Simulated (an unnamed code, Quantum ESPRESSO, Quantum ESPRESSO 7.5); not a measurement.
# Evanescent states of MgTe, zinc blende type, lattice constant set to 6.539 Å

How good a tunnel barrier is MgTe, zinc blende type, lattice constant set to 6.539 Å?

Program: Quantum ESPRESSO 7.5. Level of theory: plane-wave DFT, LDA, GBRV ultrasoft pseudopotentials (cross-check by the unnamed code with PAW datasets). Results are calculated unless marked as measured.

The structure was built from a prototype and need not be the compound's stable phase.

## 1. Set-up

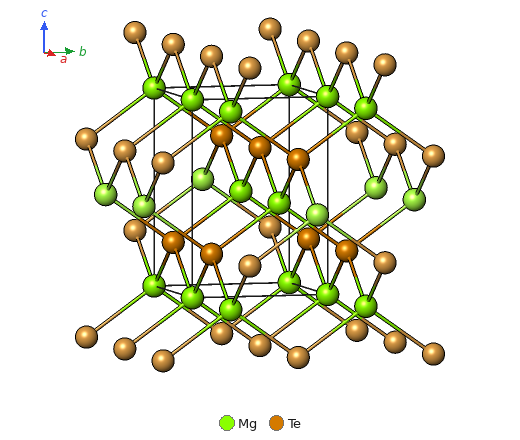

The cell as given, from the side, with the c axis up (magnesium green, tellurium orange). 2×1×1 cells are drawn. Some periodic images of atoms are drawn too.

## 2. Ground state

pwcond needs a cell whose third axis lies along the current and stands perpendicular to the other two.

scf.in reads:

```
&control
  prefix = 'scf'
  outdir = './out'
  pseudo_dir = './pseudo'
  calculation = 'scf'
  tprnfor = .true.
/
&system
  ibrav = 0
  nat = 4
  ntyp = 2
  ecutwfc = 40
  ecutrho = 200
  occupations = 'fixed'
  nbnd = 20
/
&electrons
  conv_thr = 1e-09
  mixing_beta = 0.6
  electron_maxstep = 120
/
ATOMIC_SPECIES
  Mg  24.3050  mg_lda_v1.4.uspp.F.UPF
  Te  127.6000  te_lda_v1.uspp.F.UPF
CELL_PARAMETERS angstrom
  4.62377124217883 0.00000000000000 0.00000000000000
  0.00000000000000 4.62377124217883 0.00000000000000
  0.00000000000000 0.00000000000000 6.53900000000000
ATOMIC_POSITIONS crystal
  Mg  0.000000000000 0.000000000000 0.000000000000
  Te  0.500000000000 0.000000000000 0.250000000000
  Mg  0.500000000000 0.500000000000 0.500000000000
  Te  0.000000000000 0.500000000000 0.750000000000
K_POINTS automatic
  6 6 4 0 0 0
```

Launch:

```bash
$ OMP_NUM_THREADS=1 mpirun -n 2 pw.x -nk 2 -in scf.in > scf.out
```

What it wrote:

```text
Program PWSCF v.7.5 starts
[citation notice left out]

     Parallel version (MPI & OpenMP), running on       2 processor cores
     Number of MPI processes:                 2
     Threads/MPI process:                     1

     MPI processes distributed on     1 nodes
[...]
Current dimensions of program PWSCF are:
     Max number of different atomic species (ntypx) = 10
     Max number of k-points (npk) =  40000
     Max angular momentum in pseudopotentials (lmaxx) =  4
     Found identity + ( -0.5000 -0.5000 -0.5000) symmetry
     This is a supercell, fractional translations are disabled
     Message from routine setup:
     using ibrav=0 with symmetry is DISCOURAGED, use correct ibrav instead

     K-points division:     npool     =       2
     Subspace diagonalization in iterative solution of the eigenvalue problem:
     a serial algorithm will be used

     G-vector sticks info
     --------------------
     sticks:   dense  smooth     PW     G-vecs:    dense   smooth      PW
     Sum        1209     973    293                44975    32221    5223

     Using Slab Decomposition

     bravais-lattice index     =            0
     lattice parameter (alat)  =       8.7377  a.u.
     unit-cell volume          =     943.4103 (a.u.)^3
     number of atoms/cell      =            4
     number of atomic types    =            2
     number of electrons       =        32.00
     number of Kohn-Sham states=           20
     kinetic-energy cutoff     =      40.0000  Ry
     charge density cutoff     =     200.0000  Ry
     scf convergence threshold =      1.0E-09
     mixing beta               =       0.6000
     number of iterations used =            8  plain     mixing
     Exchange-correlation= SLA  PZ   NOGX NOGC
                           (   1   1   0   0   0   0   0)

     celldm(1)=   8.737661  celldm(2)=   0.000000  celldm(3)=   0.000000
     celldm(4)=   0.000000  celldm(5)=   0.000000  celldm(6)=   0.000000

     crystal axes: (cart. coord. in units of alat)
               a(1) = (   1.000000   0.000000   0.000000 )
               a(2) = (   0.000000   1.000000   0.000000 )
               a(3) = (   0.000000   0.000000   1.414214 )

     reciprocal axes: (cart. coord. in units 2 pi/alat)
               b(1) = (  1.000000  0.000000  0.000000 )
               b(2) = (  0.000000  1.000000  0.000000 )
               b(3) = (  0.000000  0.000000  0.707107 )

     PseudoPot. # 1 for Mg read from file:
     ./pseudo/mg_lda_v1.4.uspp.F.UPF
     Pseudo is Ultrasoft, Zval = 10.0
     Generated by new atomic code, or converted to UPF format
     Using radial grid of  821 points,  7 beta functions with:
                l(1) =   0
                l(2) =   0
                l(3) =   0
                l(4) =   1
                l(5) =   1
                l(6) =   2
                l(7) =   2
     Q(r) pseudized with  8 coefficients,  rinner =    1.200   1.200   1.200
                                                       1.200   1.200

     PseudoPot. # 2 for Te read from file:
     ./pseudo/te_lda_v1.uspp.F.UPF
     Pseudo is Ultrasoft + core correction, Zval =  6.0
     Generated by new atomic code, or converted to UPF format
     Using radial grid of  891 points,  5 beta functions with:
                l(1) =   0
                l(2) =   0
                l(3) =   1
                l(4) =   1
                l(5) =   2
     Q(r) pseudized with  6 coefficients,  rinner =    1.800   1.800   1.800
                                                       1.800   1.800

     atomic species   valence    mass     pseudopotential
     Mg               10.00    24.30500     Mg( 1.00)
     Te                6.00   127.60000     Te( 1.00)

      8 Sym. Ops. (no inversion) found

   Cartesian axes

     site n.     atom                  positions (alat units)
         1        Mg     tau(   1) = (   0.0000000   0.0000000   0.0000000  )
         2        Te     tau(   2) = (   0.5000000   0.0000000   0.3535534  )
         3        Mg     tau(   3) = (   0.5000000   0.5000000   0.7071068  )
         4        Te     tau(   4) = (   0.0000000   0.5000000   1.0606602  )

     number of k points=    30
                       cart. coord. in units 2pi/alat
        k(    1) = (   0.0000000   0.0000000   0.0000000), wk =   0.0138889
        k(    2) = (   0.0000000   0.0000000   0.1767767), wk =   0.0277778
        k(    3) = (   0.0000000   0.0000000  -0.3535534), wk =   0.0138889
        k(    4) = (   0.0000000   0.1666667   0.0000000), wk =   0.0555556
        k(    5) = (   0.0000000   0.1666667   0.1767767), wk =   0.1111111
        k(    6) = (   0.0000000   0.1666667  -0.3535534), wk =   0.0555556
        k(    7) = (   0.0000000   0.3333333   0.0000000), wk =   0.0555556
        k(    8) = (   0.0000000   0.3333333   0.1767767), wk =   0.1111111
        k(    9) = (   0.0000000   0.3333333  -0.3535534), wk =   0.0555556
        k(   10) = (   0.0000000  -0.5000000   0.0000000), wk =   0.0277778
[...]
k(   30) = (  -0.5000000  -0.5000000  -0.3535534), wk =   0.0138889

     Dense  grid:    44975 G-vectors     FFT dimensions: (  40,  40,  60)

     Smooth grid:    32221 G-vectors     FFT dimensions: (  36,  36,  50)

     Estimated max dynamical RAM per process >     125.27 MB

     Estimated total dynamical RAM >     239.57 MB

     Initial potential from superposition of free atoms

     starting charge      31.3992, renormalised to      32.0000
     Starting wfcs are   18 randomized atomic wfcs +    2 random wfcs

     total cpu time spent up to now is        1.8 secs

     per-process dynamical memory:    52.5 Mb

     Self-consistent Calculation

     iteration #  1     ecut=    40.00 Ry     beta= 0.60
     Davidson diagonalization with overlap
     ethr =  1.00E-02,  avg # of iterations =  6.6

     Threshold (ethr) on eigenvalues was too large:
     Diagonalizing with lowered threshold

     Davidson diagonalization with overlap
     ethr =  8.64E-04,  avg # of iterations =  1.2

     total cpu time spent up to now is        8.2 secs

     total energy              =    -303.38340065 Ry
     estimated scf accuracy    <       0.27214529 Ry

     iteration #  2     ecut=    40.00 Ry     beta= 0.60
[...]
total energy              =    -303.44576032 Ry
     estimated scf accuracy    <       0.01608754 Ry

     iteration #  3     ecut=    40.00 Ry     beta= 0.60
[...]
total energy              =    -303.44740474 Ry
     estimated scf accuracy    <       0.00144513 Ry

     iteration #  4     ecut=    40.00 Ry     beta= 0.60
[...]
total energy              =    -303.44746553 Ry
     estimated scf accuracy    <       0.00005661 Ry

     iteration #  5     ecut=    40.00 Ry     beta= 0.60
[...]
total energy              =    -303.44747623 Ry
     estimated scf accuracy    <       0.00000062 Ry

     iteration #  6     ecut=    40.00 Ry     beta= 0.60
[...]
total energy              =    -303.44747675 Ry
     estimated scf accuracy    <       0.00000008 Ry

     iteration #  7     ecut=    40.00 Ry     beta= 0.60
[...]
total energy              =    -303.44747677 Ry
     estimated scf accuracy    <       0.00000002 Ry

     iteration #  8     ecut=    40.00 Ry     beta= 0.60
[...]
total energy              =    -303.44747677 Ry
     estimated scf accuracy    <          4.2E-09 Ry

     iteration #  9     ecut=    40.00 Ry     beta= 0.60
[...]
total energy              =    -303.44747677 Ry
     estimated scf accuracy    <          2.2E-09 Ry

     iteration # 10     ecut=    40.00 Ry     beta= 0.60
[...]
End of self-consistent calculation

          k = 0.0000 0.0000 0.0000 (  4033 PWs)   bands (ev):

   -72.1174 -72.1174 -39.5477 -39.5474 -39.5474 -39.5473 -39.5472 -39.5472
    -7.8367  -7.1237  -0.6445   1.1941   1.1941   2.3217   2.3218   2.3218
     4.3619   5.0507   5.6800   7.6350

          k = 0.0000 0.0000 0.1768 (  4029 PWs)   bands (ev):

   -72.1174 -72.1174 -39.5476 -39.5474 -39.5474 -39.5473 -39.5473 -39.5473
    -7.7454  -7.2440  -0.3555   1.3243   1.3243   1.5183   2.1075   2.1075
     5.3253   5.3750   5.8821   7.0838

          k = 0.0000 0.0000-0.3536 (  4040 PWs)   bands (ev):

   -72.1174 -72.1174 -39.5475 -39.5475 -39.5473 -39.5473 -39.5473 -39.5473
    -7.5089  -7.5089   0.4265   0.4265   1.6767   1.6767   1.6767   1.6767
     6.1307   6.1307   6.2703   6.2703

          k = 0.0000 0.1667 0.0000 (  4035 PWs)   bands (ev):

   -72.1174 -72.1174 -39.5476 -39.5474 -39.5474 -39.5473 -39.5473 -39.5472
    -7.7559  -7.1247  -0.5271   0.7446   1.2939   1.4825   2.1101   2.2934
     5.1678   5.3988   6.4617   7.4163

          k = 0.0000 0.1667 0.1768 (  4034 PWs)   bands (ev):

   -72.1174 -72.1174 -39.5476 -39.5474 -39.5474 -39.5474 -39.5473 -39.5473
    -7.6729  -7.2280  -0.3747   0.8604   1.0145   1.4140   2.1122   2.1767
     5.4638   5.6798   6.6368   7.5579

          k = 0.0000 0.1667-0.3536 (  4016 PWs)   bands (ev):

   -72.1174 -72.1174 -39.5475 -39.5475 -39.5473 -39.5473 -39.5473 -39.5473
    -7.4605  -7.4605   0.1023   0.1023   1.6467   1.6467   1.7339   1.7339
     6.0998   6.0998   6.9983   6.9983

[...]
highest occupied, lowest unoccupied level (ev):     2.3218    4.3619

!    total energy              =    -303.44747677 Ry
     estimated scf accuracy    <          4.2E-11 Ry

     The total energy is the sum of the following terms:
     one-electron contribution =    -247.22559826 Ry
     hartree contribution      =     121.94065206 Ry
     xc contribution           =     -61.66527893 Ry
     ewald contribution        =    -116.49725164 Ry

     convergence has been achieved in  10 iterations

     Forces acting on atoms (cartesian axes, Ry/au):

     atom    1 type  1   force =     0.00000000    0.00000000    0.00000000
     atom    2 type  2   force =     0.00000000    0.00000000    0.00000058
     atom    3 type  1   force =     0.00000000    0.00000000    0.00000000
     atom    4 type  2   force =     0.00000000    0.00000000   -0.00000058

     Total force =     0.000001     Total SCF correction =     0.000004
     SCF correction compared to forces is large: reduce conv_thr to get better values

[...]
=------------------------------------------------------------------------------=
   JOB DONE.
=------------------------------------------------------------------------------=
```

The job ended after 40 s (2 MPI ranks of Arm Neoverse N1, shared host; peak memory 0.35 GiB; 79 s of CPU time).

Read from the output:

- free energy: -4128.6132 eV
- valence top, on the run's zero: 2.322 eV
- conduction bottom, on the run's zero: 4.362 eV
- gap by band count: 2.040 eV

The program's own clock; routines nest. Time by routine:

```
     routine  wall time (s)  calls
       PWSCF          38.99      1
   electrons          36.57      1
     c_bands          28.22     11
     cegterg           26.2    165
       h_psi          20.67    756
        fftw          18.48  21028
    vloc_psi          17.26    756
    sum_band           6.37     11
      calbec           2.42    981
        newd           1.97     11
  add_vuspsi           1.69    756
       s_psi           1.68    756
h_psi:calbec           1.65    756
    init_run           1.63      1
```

The run needed 10 iterations to bring the estimated error under 1e-09 Ry.

(Part 1 of 4 ends here.)

[Logs are printed without paths, hosts, clocks, repeated set-up lines and the standing remarks that a program may print on its own settings, such as how far it seeks lower states.]

[Hosts, paths, dates, database ids (printed as entryN), source tags and the programs' standing remarks are cut or masked in the printed files.]

[Maps of the electrostatic potential energy from the unnamed code leave out the sawtooth potential of an applied field or a dipole correction, so their vacuum need not be flat; planar profiles and work functions include it.]
